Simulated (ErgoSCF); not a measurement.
**C2H2S (ethynethiol) at SVWN5/def2-SVPD**

What is the vertical electron affinity of C2H2S (ethynethiol) at SVWN5/def2-SVPD? 

Program for the calculation: ErgoSCF 3.8.

18 further runs of the same task are left out: 5 that didn't finish, 13 set aside as unsound or not needed.

### 1 The molecule

C2H2S: 5 atoms, total charge 0, spin state singlet. As SMILES, `C#CS`. The shape is that of a PBE0-D4/def2-TZVP optimisation.

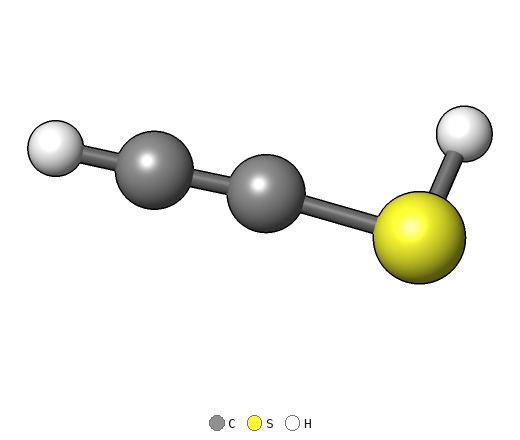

Viewed from a chosen angle; carbon grey, sulfur yellow, hydrogen white.

### 2 The energy at SVWN5/def2-SVPD

Input file molecule.xyz:

```xyz
5
C2H2S
C     -1.196800    -0.342000     0.001900
C      0.000700    -0.223700     0.026100
S      1.678900    -0.197600     0.083400
H     -2.256800    -0.433400    -0.021800
H      1.823900     1.123100    -0.131000
```

Input file job.ego:

```
set_nthreads(1)
molecule "molecule.xyz"
scf.use_diagonalization = 1
tmpdir = "."
XC.angint = 41
XC.sparse_mode = 0
scf.max_number_of_iterations = 120
scf.output_mulliken_pop = 1
basis = "def2-SVPD"
XC.radint = 1e-11
run "SVWN5"
```

The basis set def2-SVPD is read from a file made from the Basis Set Exchange's data (not shown).

On the command line:

```console
$ ergo job.ego
```

The log of the run:

```text
[...]
INSC SCF_general constructor, number of basis functions: 83
[...]
INSC Energy   1 =       -166.81816178534
[...]
INDE E_LUMO =         -0.05209908470
[...]
INSC Energy  39 =       -473.25936933084  ( diff      0.000000000000227 )
[...]
RESC CONVERGED after  39 iterations.
RESC FINAL ENERGY:       -473.25936933084
[...]
INSC SCF: dipole_moment_x [atomic units] =      -0.01088878
INSC SCF: dipole_moment_y [atomic units] =       0.32730980
INSC SCF: dipole_moment_z [atomic units] =      -0.05484000
[...]
```

Run time: 41 s. Hardware: 1 thread of Arm Neoverse V1, shared host; peak memory 0.26 GiB.

### 3 The doublet anion at the same level

Input file mol.xyz:

```xyz
5

C     -1.196800    -0.342000     0.001900
C      0.000700    -0.223700     0.026100
S      1.678900    -0.197600     0.083400
H     -2.256800    -0.433400    -0.021800
H      1.823900     1.123100    -0.131000
```

Input file input.ego:

```
# single point, C2H2S
set_nthreads(1)
scf.max_number_of_iterations = 120
scf.output_mulliken_pop = 1
XC.radint = 1e-11
tmpdir = "."
scf.use_diagonalization = 1
XC.angint = 41
charge = -1
basis = "def2-SVPD"
XC.sparse_mode = 0
spin_polarization = 1
molecule "mol.xyz"
run "SVWN5"
```

The basis set def2-SVPD is read from a file made from the Basis Set Exchange's data (not shown).

On the command line:

```console
$ ergo < input.ego
```

The log of the run:

```text
[...]
INSC SCF_general constructor, number of basis functions: 83
[...]
INSC Energy   1 =       -170.67407840317
[...]
INDE E_LUMO =          0.13108900827
[...]
INSC Energy  30 =       -473.22266699081  ( diff     -0.000000000003524 )
[...]
RESC CONVERGED after  30 iterations.
RESC FINAL ENERGY:       -473.22266699081
RESC FINAL <S2> =          0.75047811586
[...]
INSC SCF: dipole_moment_x [atomic units] =      -1.73565207
INSC SCF: dipole_moment_y [atomic units] =      -0.83302941
INSC SCF: dipole_moment_z [atomic units] =       0.09583151
[...]
```

Wall time 38 s (1 thread of Arm Neoverse V1, shared host); peak memory 0.26 GiB.

### 4 What came out

Level: SVWN5/def2-SVPD.

| quantity | value |
| --- | --- |
| singlet C2H2S: total energy | -473.25937 Eh |
| singlet C2H2S: dipole moment | 0.84 D |
| doublet anion: total energy | -473.22267 Eh |
| doublet anion: ⟨S²⟩ | 0.750 |
| vertical electron affinity (to the doublet anion) | -0.999 eV |

What this shows: The anion lies 1.00 eV (96.4 kJ/mol) above the neutral: the electron isn't bound at this level, and such a value depends on the basis.
